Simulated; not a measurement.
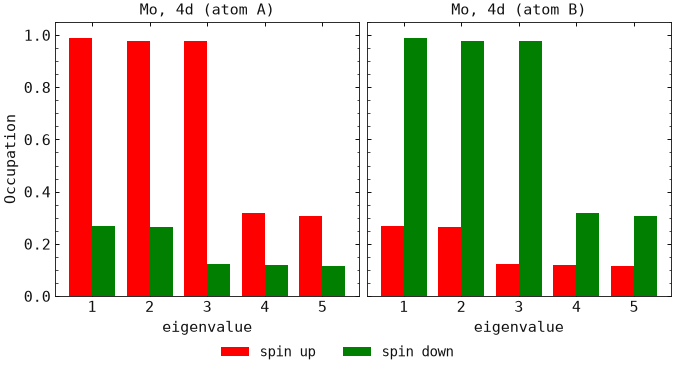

Eigenvalues of the local occupation matrix of the d shell, one panel for each unlike atom (Löwdin-orthogonalised atomic projectors).

Structure: CuMoO2, space group R-3m, 8 atoms in the cell, NaFeO2 type; a = 5.72 Å, b = 5.72 Å, c = 11.44 Å, α = 30.44°, β = 30.44°, γ = 30.44°.

Level of theory: DFT PBE+U, scalar-relativistic, plane waves, PAW, Ueff = 6 eV on Mo atom 2 d; Ueff = 6 eV on Mo atom 6 d, spin-polarised, 7×7×4 k mesh, 420 eV cutoff.

What configuration do these occupations show?

Counting eigenvalues over 0.6 as filled, Mo (atom A) has 3 filled d states (d³), 3 up and 0 down; the eigenvalues sum to 4.5; Mo (atom B) has 3 filled d states (d³), 0 up and 3 down; the eigenvalues sum to 4.5. The small eigenvalues come from mixing with neighbours' orbitals.

Start of the run: natural orbitals of the symmetric run, filled by rank. Such runs often end in metastable states, so this need not be the lowest one. The atoms aren't at rest in this cell (largest force 2.6 eV/Å), so the relaxed material can differ. The cell is at 32 GPa in this functional.

The run behind this (8 atoms in its input) took 12 s of wall time on 4 threads of Arm Neoverse V2, with a peak memory of 0.83 GiB. The command was `dft run input.yaml --threads 4 --pin off --max-ram 6144MiB --backend cpu --events-out ev --progress --plain --runs-dir out`. The host was shared, so the time is rough. The program was a development build.
